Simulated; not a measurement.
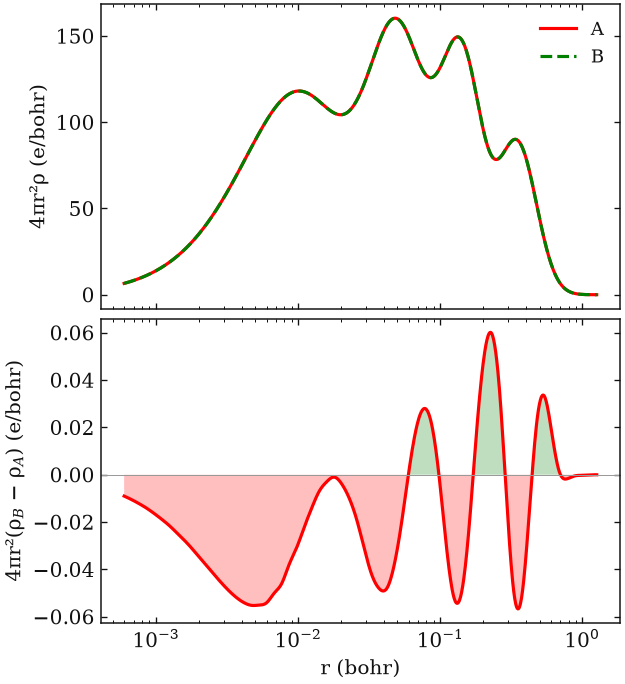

The polonium ion Po³⁰⁺ in [Kr] 4d10 4f8 (high spin) was computed by two methods: B86b + PBE correlation; SOGGA. Both runs are scalar-relativistic, spin-polarised and spherical. Computed with the in-house radial solver.

The plot shows both radial densities and the radial density of run B less that of run A; on the logarithmic r axis, areas aren't charges.

A is B86b + PBE correlation and B is SOGGA.

Where does the charge move between the methods?

Answer. B holds 0.010 electrons more than A where the difference is positive (most at r = 0.23 bohr) and as many fewer where it is negative (most at r = 0.35 bohr), out of 54 electrons.

Two timed runs behind this needed 0.15 s of wall time each, on one thread (processor not recorded).
